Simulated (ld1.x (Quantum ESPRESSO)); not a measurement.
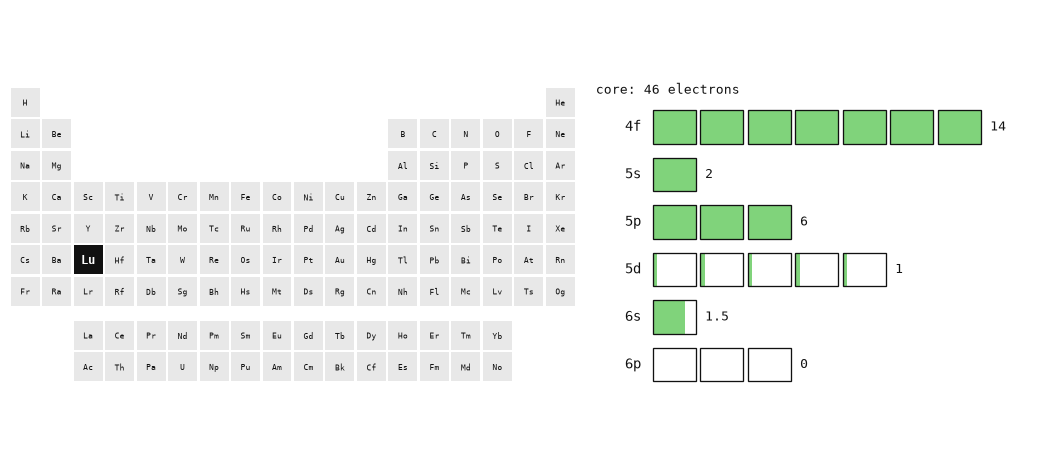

*Left, the place of lutetium in the periodic table; right, the valence shells of the reference configuration: a box for each of the 2l + 1 orbitals, shaded by the share of the shell that is filled, with the electron count at the right.*

# Pseudopotential generation: Lu (part 1 of 2)

- system: lutetium (Lu, Z = 71), core [Kr] 4d10, reference valence 4f14 5s2 5p6 5d1 6s1.5 6p0 (an ion of charge +0.5), valence charge 25.
- method: PAW potential, PBE, scalar-relativistic, made with ld1.x (Quantum ESPRESSO) 7.5

### Log
```
     Program LD1 v.7.5
     --------------------------- All-electron run ----------------------------

     Lu
     scalar relativistic calculation

     atomic number is 71.00
     dft =PBE   lsd =0 sic =0 latt =0  beta=0.20 tr2=1.0E-14
     Exchange-correlation= PBE
                           (   1   4   3   4   0   0   0)
     mesh =1271 r(mesh) = 100.71756 a.u. xmin = -7.00 dx = 0.01250
     1 Ry =  13.60569312 eV, c = 137.03599908

     n l     nl                  e(Ry)          e(Ha)          e(eV)
     1 0     1S 1( 2.00)     -4648.7703     -2324.3852    -63249.7425
     2 0     2S 1( 2.00)      -791.5175      -395.7588    -10769.1447
     2 1     2P 1( 6.00)      -696.2879      -348.1440     -9473.4797
     3 0     3S 1( 2.00)      -179.5564       -89.7782     -2442.9895
     3 1     3P 1( 6.00)      -150.9844       -75.4922     -2054.2475
     4 0     4S 1( 2.00)       -35.9317       -17.9658      -488.8755
     4 1     4P 1( 6.00)       -26.5585       -13.2793      -361.3469
     3 2     3D 1(10.00)      -116.7084       -58.3542     -1587.8991
     5 0     5S 1( 2.00)        -4.7207        -2.3603       -64.2280
     5 1     5P 1( 6.00)        -2.5604        -1.2802       -34.8357
     4 2     4D 1(10.00)       -14.3383        -7.1692      -195.0831
     4 3     4F 1(14.00)        -0.9401        -0.4701       -12.7910
     5 2     5D 1( 1.00)        -0.3421        -0.1710        -4.6541
     6 0     6S 1( 1.50)        -0.5391        -0.2696        -7.3349
     6 1     6P 1( 0.00)        -0.2627        -0.1313        -3.5741

     final scf error:  2.2E-15 reached in  33 iterations

     Etot =  -29126.478068 Ry,  -14563.239034 Ha, -396285.922346 eV

     Ekin =   31830.750064 Ry,   15915.375032 Ha,  433079.417252 eV
     Encl =  -71764.322859 Ry,  -35882.161429 Ha, -976403.353996 eV
     Eh   =   11407.237848 Ry,    5703.618924 Ha,  155203.377545 eV
     Exc  =    -600.143122 Ry,    -300.071561 Ha,   -8165.363147 eV

     normalization and overlap integrals

     s(1S/1S) =  1.000000  <r> =   0.0193  <r2> =    0.0005  r(max) =   0.0121
     s(2S/2S) =  1.000000  <r> =   0.0818  <r2> =    0.0079  r(max) =   0.0689
     s(2P/2P) =  1.000000  <r> =   0.0729  <r2> =    0.0065  r(max) =   0.0564
     s(3S/3S) =  1.000000  <r> =   0.2126  <r2> =    0.0517  r(max) =   0.1969
     s(3P/3P) =  1.000000  <r> =   0.2123  <r2> =    0.0523  r(max) =   0.1920
     s(4S/4S) =  1.000000  <r> =   0.4779  <r2> =    0.2579  r(max) =   0.4437
     s(4P/4P) =  1.000000  <r> =   0.5078  <r2> =    0.2935  r(max) =   0.4664
     s(3D/3D) =  1.000000  <r> =   0.1925  <r2> =    0.0434  r(max) =   0.1572
     s(5S/5S) =  1.000000  <r> =   1.1713  <r2> =    1.5456  r(max) =   1.0380
     s(5P/5P) =  1.000000  <r> =   1.3942  <r2> =    2.2159  r(max) =   1.1910
     s(4D/4D) =  1.000000  <r> =   0.5475  <r2> =    0.3481  r(max) =   0.4782
     s(4F/4F) =  1.000000  <r> =   0.7243  <r2> =    0.6998  r(max) =   0.4664
     s(5D/5D) =  1.000000  <r> =   2.6729  <r2> =    8.8669  r(max) =   1.8218
     s(6S/6S) =  1.000000  <r> =   3.4916  <r2> =   13.8177  r(max) =   3.0036
     s(6P/6P) =  1.000000  <r> =   4.7846  <r2> =   26.1046  r(max) =   4.0041

     ------------------------ End of All-electron run ------------------------

     --------------------- Generating PAW atomic setup --------------------

      Generating local potential from pseudized AE potential:
      Matching radius rcloc =   0.8500

      Local pseudo, rcloc= 0.850 Estimated cut-off energy=    34.29 Ry

      Computing core charge for nlcc:

       r > 0.95 : true rho core
      Core charge pseudized with two Bessel functions
      Integrated core pseudo-charge :  14.24
      Wfc-us  5S rcutus= 1.669  Estimated cut-off energy=    19.12 Ry
      Wfc-us  6S rcutus= 1.669  Estimated cut-off energy=    36.74 Ry
      Wfc-us  5P rcutus= 2.618  Estimated cut-off energy=    12.79 Ry
      Wfc-us  6P rcutus= 2.618  Estimated cut-off energy=    24.08 Ry
      Wfc-us  5D rcutus= 2.822  Estimated cut-off energy=    14.36 Ry
      Wfc-us  5D rcutus= 2.822  Estimated cut-off energy=    16.22 Ry
      Wfc-us  4F rcutus= 1.012  Estimated cut-off energy=   154.52 Ry
      Wfc-us  4F rcutus= 1.012  Estimated cut-off energy=   232.38 Ry

     Required augmentation: GAUSS   radius:    0.700000
     Message from routine us2paw:
     GAUSS augmentation functions are ususally harder than BESSEL; use BESSEL instead unless you have discontinuity in local potential

     Estimated PAW energy =-1079.616628 Ryd

     The PAW screened D coefficients
    30.37488    10.97227     0.00000     0.00000     0.00000     0.00000
     0.00000     0.00000
    10.97227     3.99798     0.00000     0.00000     0.00000     0.00000
     0.00000     0.00000
     0.00000     0.00000    -0.18599     2.45697     0.00000     0.00000
     0.00000     0.00000
     0.00000     0.00000     2.45697     3.13992     0.00000     0.00000
     0.00000     0.00000
     0.00000     0.00000     0.00000     0.00000     0.01571     0.07290
     0.00000     0.00000
     0.00000     0.00000     0.00000     0.00000     0.07290     0.57701
     0.00000     0.00000
     0.00000     0.00000     0.00000     0.00000     0.00000     0.00000
    -3.32642    -1.76201
     0.00000     0.00000     0.00000     0.00000     0.00000     0.00000
    -1.76201    -1.36152

     The PAW descreened D coefficients (US)
   -29.81282    -9.93168     0.00000     0.00000     0.00000     0.00000
     0.00000     0.00000
    -9.93168    -3.45242     0.00000     0.00000     0.00000     0.00000
     0.00000     0.00000
     0.00000     0.00000    43.14035   -17.96331     0.00000     0.00000
     0.00000     0.00000
     0.00000     0.00000   -17.96331   -27.59061     0.00000     0.00000
     0.00000     0.00000
     0.00000     0.00000     0.00000     0.00000    13.95720    17.36322
     0.00000     0.00000
     0.00000     0.00000     0.00000     0.00000    17.36322     8.55083
     0.00000     0.00000
     0.00000     0.00000     0.00000     0.00000     0.00000     0.00000
    35.11104    20.01276
     0.00000     0.00000     0.00000     0.00000     0.00000     0.00000
    20.01276    11.20117

     ------------------- End of pseudopotential generation -------------------

     --------------------------- All-electron run ----------------------------

     Lu
     scalar relativistic calculation

     atomic number is 71.00
     dft = SLA  PW   PBX  PBC   lsd =0 sic =0 latt =0  beta=0.20 tr2=1.0E-14
     Exchange-correlation=  SLA  PW   PBX  PBC
                           (   1   4   3   4   0   0   0)
     mesh =1271 r(mesh) = 100.71756 a.u. xmin = -7.00 dx = 0.01250
     1 Ry =  13.60569312 eV, c = 137.03599908

     n l     nl                  e(Ry)          e(Ha)          e(eV)
     1 0     1S 1( 2.00)     -4648.7703     -2324.3852    -63249.7425
     2 0     2S 1( 2.00)      -791.5175      -395.7588    -10769.1447
     2 1     2P 1( 6.00)      -696.2879      -348.1440     -9473.4797
     3 0     3S 1( 2.00)      -179.5564       -89.7782     -2442.9895
     3 1     3P 1( 6.00)      -150.9844       -75.4922     -2054.2475
     4 0     4S 1( 2.00)       -35.9317       -17.9658      -488.8755
     4 1     4P 1( 6.00)       -26.5585       -13.2793      -361.3469
     3 2     3D 1(10.00)      -116.7084       -58.3542     -1587.8991
     5 0     5S 1( 2.00)        -4.7207        -2.3603       -64.2280
     5 1     5P 1( 6.00)        -2.5604        -1.2802       -34.8357
     4 2     4D 1(10.00)       -14.3383        -7.1692      -195.0831
     4 3     4F 1(14.00)        -0.9401        -0.4701       -12.7910
     5 2     5D 1( 1.00)        -0.3421        -0.1710        -4.6541
     6 0     6S 1( 1.50)        -0.5391        -0.2696        -7.3349
     6 1     6P 1( 0.00)        -0.2627        -0.1313        -3.5741

     final scf error:  2.2E-15 reached in  33 iterations

     Etot =  -29126.478068 Ry,  -14563.239034 Ha, -396285.922346 eV

     Ekin =   31830.750064 Ry,   15915.375032 Ha,  433079.417252 eV
     Encl =  -71764.322859 Ry,  -35882.161429 Ha, -976403.353996 eV
     Eh   =   11407.237848 Ry,    5703.618924 Ha,  155203.377545 eV
     Exc  =    -600.143122 Ry,    -300.071561 Ha,   -8165.363147 eV

     normalization and overlap integrals

     s(1S/1S) =  1.000000  <r> =   0.0193  <r2> =    0.0005  r(max) =   0.0121
     s(2S/2S) =  1.000000  <r> =   0.0818  <r2> =    0.0079  r(max) =   0.0689
     s(2P/2P) =  1.000000  <r> =   0.0729  <r2> =    0.0065  r(max) =   0.0564
     s(3S/3S) =  1.000000  <r> =   0.2126  <r2> =    0.0517  r(max) =   0.1969
     s(3P/3P) =  1.000000  <r> =   0.2123  <r2> =    0.0523  r(max) =   0.1920
     s(4S/4S) =  1.000000  <r> =   0.4779  <r2> =    0.2579  r(max) =   0.4437
     s(4P/4P) =  1.000000  <r> =   0.5078  <r2> =    0.2935  r(max) =   0.4664
     s(3D/3D) =  1.000000  <r> =   0.1925  <r2> =    0.0434  r(max) =   0.1572
     s(5S/5S) =  1.000000  <r> =   1.1713  <r2> =    1.5456  r(max) =   1.0380
     s(5P/5P) =  1.000000  <r> =   1.3942  <r2> =    2.2159  r(max) =   1.1910
     s(4D/4D) =  1.000000  <r> =   0.5475  <r2> =    0.3481  r(max) =   0.4782
     s(4F/4F) =  1.000000  <r> =   0.7243  <r2> =    0.6998  r(max) =   0.4664
     s(5D/5D) =  1.000000  <r> =   2.6729  <r2> =    8.8669  r(max) =   1.8218
     s(6S/6S) =  1.000000  <r> =   3.4916  <r2> =   13.8177  r(max) =   3.0036
     s(6P/6P) =  1.000000  <r> =   4.7846  <r2> =   26.1046  r(max) =   4.0041

     ------------------------ End of All-electron run ------------------------

     Computing logarithmic derivative in   3.06053
     Computing logarithmic derivative in   3.06053
     Computing the partial wave expansion
     R is outside the sphere for l=    0 j= 0.00
     R is outside the sphere for l=    0 j= 0.00
     R is outside the sphere for l=    1 j= 0.00
     R is outside the sphere for l=    1 j= 0.00
     R is outside the sphere for l=    2 j= 0.00
     R is outside the sphere for l=    2 j= 0.00
     R is outside the sphere for l=    3 j= 0.00
     R is outside the sphere for l=    3 j= 0.00

     ---------------------- Testing the pseudopotential ----------------------

     Lu
     scalar relativistic calculation

     atomic number is 71.00   valence charge is 25.00
     dft = SLA  PW   PBX  PBC   lsd =0 sic =0 latt =0  beta=0.20 tr2=1.0E-14
     mesh =1271 r(mesh) = 100.71756 xmin = -7.00 dx = 0.01250

     n l     nl             e AE (Ry)        e PS (Ry)    De AE-PS (Ry)
     4 3     4F   1(14.00)       -0.94012       -0.94010       -0.00002
     1 0     5S   1( 2.00)       -4.72067       -4.72061       -0.00006
     2 1     5P   1( 6.00)       -2.56037       -2.56035       -0.00002
     3 2     5D   1( 1.00)       -0.34207       -0.34206       -0.00001
     2 0     6S   1( 1.50)       -0.53911       -0.53910       -0.00001
     3 1     6P   1( 0.00)       -0.26269       -0.26268       -0.00001

     eps = 9.4E-17  iter =  9

     Etot =  -29126.478068 Ry,  -14563.239034 Ha, -396285.922346 eV
     Etotps = -1079.616565 Ry,    -539.808283 Ha,  -14688.931679 eV

     Ekin =     983.860687 Ry,     491.930344 Ha,   13386.106589 eV
     Encl =   -1986.672460 Ry,    -993.336230 Ha,  -27030.055831 eV
     Ehrt =     523.338303 Ry,     261.669152 Ha,    7120.380355 eV
     Ecxc =    -600.143096 Ry,    -300.071548 Ha,   -8165.362792 eV
     (Ecc =     -43.393429 Ry,     -21.696715 Ha,    -590.397682 eV)

     ---------------------- End of pseudopotential test ----------------------
```

### Output of the test run (extracts)
```
     ---------------------- Testing the pseudopotential ----------------------

     Lu
     scalar relativistic calculation

     atomic number is 71.00   valence charge is 25.00
     dft =SLA  PW   PBX  PBC   lsd =0 sic =0 latt =0  beta=0.20 tr2=1.0E-14
     mesh =1271 r(mesh) = 100.71756 xmin = -7.00 dx = 0.01250

     n l     nl             e AE (Ry)        e PS (Ry)    De AE-PS (Ry)
     4 3     4F   1(14.00)       -0.94012       -0.94010       -0.00002
     1 0     5S   1( 2.00)       -4.72067       -4.72061       -0.00006
     2 1     5P   1( 6.00)       -2.56037       -2.56035       -0.00002
     3 2     5D   1( 1.00)       -0.34207       -0.34206       -0.00001
     2 0     6S   1( 1.50)       -0.53911       -0.53910       -0.00001
     3 1     6P   1( 0.00)       -0.26269       -0.26268       -0.00001

     eps = 1.1E-16  iter =  9

     Etot =  -29126.478068 Ry,  -14563.239034 Ha, -396285.922346 eV
     Etotps = -1079.616565 Ry,    -539.808283 Ha,  -14688.931679 eV

     Ekin =     983.860687 Ry,     491.930344 Ha,   13386.106589 eV
     Encl =   -1986.672460 Ry,    -993.336230 Ha,  -27030.055831 eV
     Ehrt =     523.338303 Ry,     261.669152 Ha,    7120.380355 eV
     Ecxc =    -600.143096 Ry,    -300.071548 Ha,   -8165.362792 eV
     (Ecc =     -43.393429 Ry,     -21.696715 Ha,    -590.397682 eV)

     ---------------------- End of pseudopotential test ----------------------

     ---------------------- Testing the pseudopotential ----------------------

     Lu
     scalar relativistic calculation

     atomic number is 71.00   valence charge is 25.00
     dft =SLA  PW   PBX  PBC   lsd =0 sic =0 latt =0  beta=0.20 tr2=1.0E-14
     mesh =1271 r(mesh) = 100.71756 xmin = -7.00 dx = 0.01250

     n l     nl             e AE (Ry)        e PS (Ry)    De AE-PS (Ry)
     4 3     4F   1(14.00)       -0.70733       -0.70583       -0.00150
     1 0     5S   1( 2.00)       -4.48772       -4.48880        0.00109
     2 1     5P   1( 6.00)       -2.32704       -2.32149       -0.00556  !
     3 2     5D   1( 1.00)       -0.12857       -0.12562       -0.00295
     2 0     6S   1( 2.00)       -0.34244       -0.34157       -0.00086
     3 1     6P   1( 0.00)       -0.09884       -0.09991        0.00107

     eps = 3.5E-03  iter =201

     Etot =  -29126.697660 Ry,  -14563.348830 Ha, -396288.910042 eV
     Etotps = -1079.837591 Ry,    -539.918796 Ha,  -14691.938892 eV
     dEtot_ae =      -0.219592 Ry
     dEtot_ps =      -0.221026 Ry,   Delta E=       0.001434 Ry

     Ekin =     984.363655 Ry,     492.181827 Ha,   13392.949807 eV
     Encl =   -1993.031635 Ry,    -996.515817 Ha,  -27116.576807 eV
     Ehrt =     529.119736 Ry,     264.559868 Ha,    7199.040756 eV
     Ecxc =    -600.289348 Ry,    -300.144674 Ha,   -8167.352648 eV
     (Ecc =     -43.393429 Ry,     -21.696715 Ha,    -590.397682 eV)

     ---------------------- End of pseudopotential test ----------------------
```

(Continued in part 2.) Outcome of the run: generated, but the overlap operator is not positive, so unusable.

Run time: the calculation behind this took 3.4 s on one thread (processor not recorded).
